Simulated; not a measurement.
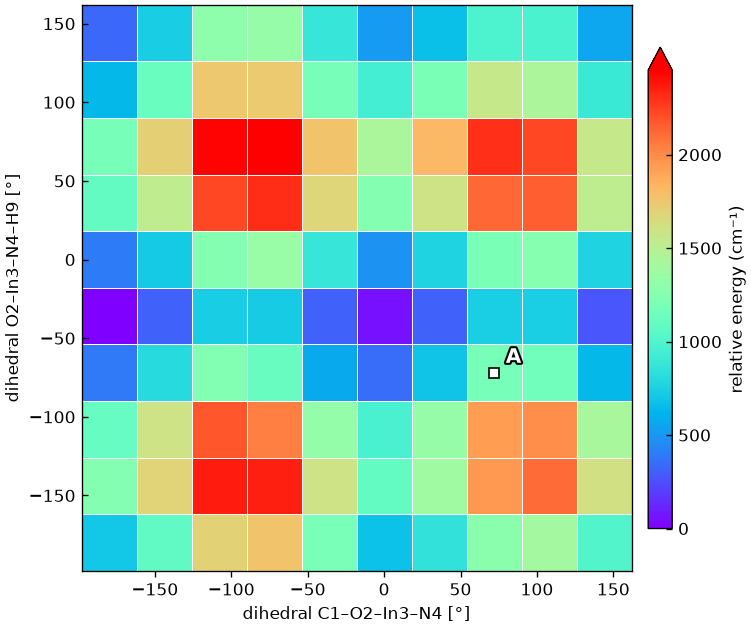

CH₆InNO₂, SMILES C[O][In]([NH2])[OH]. Coordinates scanned: (1) dihedral C1–O2–In3–N4; (2) dihedral O2–In3–N4–H9. Nothing is relaxed (all other coordinates rigid). The grid has 10 × 10 points. Points are written as (first, second). All energies are given in cm⁻¹ relative to the lowest grid point. All numbers below come from RKS PBE-D4/def2-SVP.

In the figure: one coloured cell a grid point, one colour for all values above the top of the scale, the point A.

Q: Is A at rest? If not, where is it pushed?

A: A, at (72°, −72°), is not a stationary point. The computed force is 8.5 cm⁻¹ for each degree towards smaller values of dihedral C1–O2–In3–N4 and 21 cm⁻¹ for each degree towards larger values of dihedral O2–In3–N4–H9.

Run time: the run behind this (11 atoms in its input) took 11 min on one thread of Arm Neoverse V2. The host was shared, so the time is rough. The program was a development build.
